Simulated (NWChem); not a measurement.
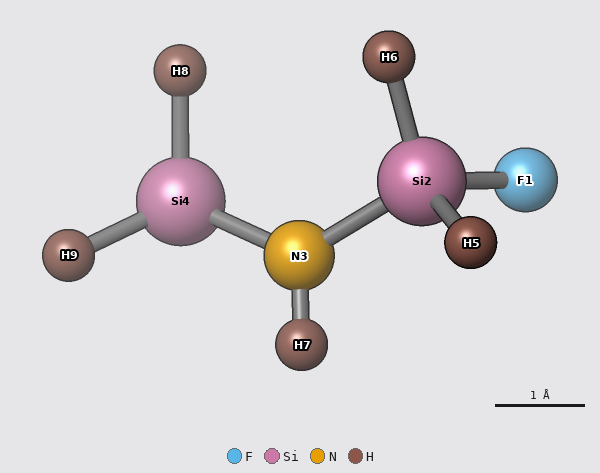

The structure as given in the input (ball-and-stick view, seen at a tilt; atoms are numbered from 1 in the order of the input). Bond lengths as drawn: F–Si 1.60 Å, H–N 1.01 Å, H–Si 1.48 to 1.49 Å and N–Si 1.71 to 1.74 Å.

# Energy and gradient calculation of Si2NH5F (part 1 of 2)

The run: energy and gradient calculation of Si2NH5F, multiplicity 2. Method and program: MP2/6-31G*, UHF (NWChem 7.3.0).

The geometry comes from this level: PBE0-D4/def2-TZVP.

## The input
```
start work
title "FH5NSi2"
memory total 2200 mb

geometry units angstroms noautosym nocenter noautoz
   F     -1.778200     1.208900    -1.181800
   Si    -0.288000     1.123600    -0.604900
   N      0.241500    -0.491400    -0.403000
   Si     0.023600    -1.533600     0.967900
   H      0.576300     1.799100    -1.598800
   H     -0.302800     1.779800     0.718800
   H      0.600400    -0.942200    -1.234500
   H     -0.246300    -0.650000     2.136200
   H      1.261800    -2.340700     1.182700
end

basis "ao basis" spherical bse
   F library 6-31G*
   Si library 6-31G*
   N library 6-31G*
   H library 6-31G*
end

scf
   doublet
   uhf
   thresh 1e-08
   maxiter 80
   noprint "final vectors analysis"
end

mp2
   freeze core 12
   tight
end

task mp2 gradient
```

Launched with:
```bash
nwchem work.nw > work.out
```

## Output
```
Northwest Computational Chemistry Package (NWChem) 7.3.0
             --------------------------------------------------------

           Job information
           ---------------

    nwchem branch   = 7.3.0
    use scalapack   = T
    input           = work.nw
    prefix          = work.
    data base       = ./work.db
    status          = startup
    nproc           =        1

           Memory information
           ------------------

    heap     =     72089600 doubles =      550.0 Mbytes
    stack    =     72089597 doubles =      550.0 Mbytes
    global   =    144179200 doubles =     1100.0 Mbytes (distinct from heap & stack)
    total    =    288358397 doubles =     2200.0 Mbytes
    verify   = yes
    hardfail = no

           Directory information
           ---------------------

  0 permanent = .
  0 scratch   = .

                                NWChem Input Module
                                -------------------

                                      FH5NSi2
                                      -------

 Scaling coordinates for geometry "geometry" by  1.889725989
 (inverse scale =  0.529177249)

                             Geometry "geometry" -> ""
                             -------------------------

 Output coordinates in angstroms (scale by  1.889725989 to convert to a.u.)

  No.       Tag          Charge          X              Y              Z
 ---- ---------------- ---------- -------------- -------------- --------------
    1 F                    9.0000    -1.77820000     1.20890000    -1.18180000
    2 Si                  14.0000    -0.28800000     1.12360000    -0.60490000
    3 N                    7.0000     0.24150000    -0.49140000    -0.40300000
    4 Si                  14.0000     0.02360000    -1.53360000     0.96790000
    5 H                    1.0000     0.57630000     1.79910000    -1.59880000
    6 H                    1.0000    -0.30280000     1.77980000     0.71880000
    7 H                    1.0000     0.60040000    -0.94220000    -1.23450000
    8 H                    1.0000    -0.24630000    -0.65000000     2.13620000
    9 H                    1.0000     1.26180000    -2.34070000     1.18270000

      Atomic Mass
      -----------

      F                 18.998400
      Si                27.976930
      N                 14.003070
      H                  1.007825

 Effective nuclear repulsion energy (a.u.)     217.0452672657

            Nuclear Dipole moment (a.u.)
            ----------------------------
        X                 Y               Z
 ---------------- ---------------- ----------------
   -30.4727764288     2.5441380984   -13.5508471189

            XYZ format geometry
            -------------------
     9
 geometry
 F                    -1.77820000     1.20890000    -1.18180000
 Si                   -0.28800000     1.12360000    -0.60490000
 N                     0.24150000    -0.49140000    -0.40300000
 Si                    0.02360000    -1.53360000     0.96790000
 H                     0.57630000     1.79910000    -1.59880000
 H                    -0.30280000     1.77980000     0.71880000
 H                     0.60040000    -0.94220000    -1.23450000
 H                    -0.24630000    -0.65000000     2.13620000
 H                     1.26180000    -2.34070000     1.18270000

 ==============================================================================
                                internuclear distances
 ------------------------------------------------------------------------------
       center one      |      center two      | atomic units |  angstroms
 ------------------------------------------------------------------------------
    2 Si               |   1 F                |     3.02403  |     1.60025
    3 N                |   2 Si               |     3.23434  |     1.71154
    4 Si               |   3 N                |     3.28020  |     1.73581
    5 H                |   2 Si               |     2.79727  |     1.48025
    6 H                |   2 Si               |     2.79207  |     1.47750
    7 H                |   3 N                |     1.91173  |     1.01164
    8 H                |   4 Si               |     2.81469  |     1.48947
    9 H                |   4 Si               |     2.82240  |     1.49355
 ------------------------------------------------------------------------------
                         number of included internuclear distances:          8
 ==============================================================================

 ==============================================================================
                                 internuclear angles
 ------------------------------------------------------------------------------
        center 1       |       center 2       |       center 3       |  degrees
 ------------------------------------------------------------------------------
    1 F                |   2 Si               |   3 N                |   112.39
    1 F                |   2 Si               |   5 H                |   106.10
    1 F                |   2 Si               |   6 H                |   106.86
    3 N                |   2 Si               |   5 H                |   109.22
    3 N                |   2 Si               |   6 H                |   108.45
    5 H                |   2 Si               |   6 H                |   113.87
    2 Si               |   3 N                |   4 Si               |   128.38
    2 Si               |   3 N                |   7 H                |   115.68
    4 Si               |   3 N                |   7 H                |   115.22
    3 N                |   4 Si               |   8 H                |   106.62
    3 N                |   4 Si               |   9 H                |   109.51
    8 H                |   4 Si               |   9 H                |   110.98
 ------------------------------------------------------------------------------
                            number of included internuclear angles:         12
 ==============================================================================

                      Basis "ao basis" -> "" (spherical)
                      -----
  [basis functions not shown]

 Summary of "ao basis" -> "" (spherical)
 ------------------------------------------------------------------------------
       Tag                 Description            Shells   Functions and Types
 ---------------- ------------------------------  ------  ---------------------
 F                           6-31G*                  6       14   3s2p1d
 Si                          6-31G*                  8       18   4s3p1d
 N                           6-31G*                  6       14   3s2p1d
 H                           6-31G*                  2        2   2s

                                 NWChem SCF Module
                                 -----------------

                                      FH5NSi2

  ao basis        = "ao basis"
  functions       =    74
  atoms           =     9
  alpha electrons =    25
  beta  electrons =    24
  charge          =   0.00
  wavefunction    = UHF
  input vectors   = atomic
  output vectors  = ./work.movecs
  use symmetry    = F
  symmetry adapt  = F

 Summary of "ao basis" -> "ao basis" (spherical)
 ------------------------------------------------------------------------------
       Tag                 Description            Shells   Functions and Types
 ---------------- ------------------------------  ------  ---------------------
 F                           6-31G*                  6       14   3s2p1d
 Si                          6-31G*                  8       18   4s3p1d
 N                           6-31G*                  6       14   3s2p1d
 H                           6-31G*                  2        2   2s

 Forming initial guess at       0.0s

      Superposition of Atomic Density Guess
      -------------------------------------

 Sum of atomic energies:        -733.79184795

      Non-variational initial energy
      ------------------------------

 Total energy =    -735.068882
 1-e energy   =   -1448.465274
 2-e energy   =     496.351125
 HOMO         =      -0.122517
 LUMO         =       0.047801

 Starting SCF solution at       0.3s

 ----------------------------------------------
         Quadratically convergent UHF

 Convergence threshold     :          1.000E-08
 Maximum no. of iterations :           80
 Integral*density screening:          1.000E-10
 ----------------------------------------------

              iter       energy          gnorm     gmax       time
             ----- ------------------- --------- --------- --------
                 1     -734.6180440999  7.35D-01  1.05D-01      0.8
                 2     -734.6850866955  2.41D-01  3.43D-02      1.9
                 3     -734.6970665856  1.82D-02  6.43D-03      3.3
                 4     -734.6972488259  3.52D-04  7.57D-05      6.0
                 5     -734.6972488713  7.18D-08  1.20D-08     10.7
                 6     -734.6972488713  8.92D-10  1.40D-10     13.3

       Final UHF  results
       ------------------

         Total SCF energy =   -734.697248871313
      One electron energy =  -1451.206728881833
      Two electron energy =    499.464212744792
 Nuclear repulsion energy =    217.045267265727

                       Sz =      0.5000
                 Sz(Sz+1) =      0.7500
                      S^2 =      0.7533

        Time for solution =     13.0s

          Final alpha eigenvalues
          -----------------------

              1
    1  -68.8162
    2  -68.7849
    3  -26.2732
    4  -15.5550
    5   -6.1689
    6   -6.1458
    7   -4.2761
    8   -4.2751
    9   -4.2747
   10   -4.2566
   11   -4.2485
   12   -4.2480
   13   -1.5710
   14   -1.1526
   15   -0.7662
   16   -0.7297
   17   -0.6656
   18   -0.6522
   19   -0.6504
   20   -0.5871
   21   -0.5244
   22   -0.4949
   23   -0.4801
   24   -0.4672
   25   -0.3154
   26    0.1300
   27    0.1618
   28    0.1879
   29    0.1980
   30    0.2246
   31    0.2507
   32    0.2769
   33    0.3055
   34    0.3083
   35    0.3649

          Final beta eigenvalues
          ----------------------
```

The NWChem run behind this (9 atoms in its input) took 35 s of wall time on one thread of Intel Xeon 6975P-C (Granite Rapids). The host was shared with other jobs.
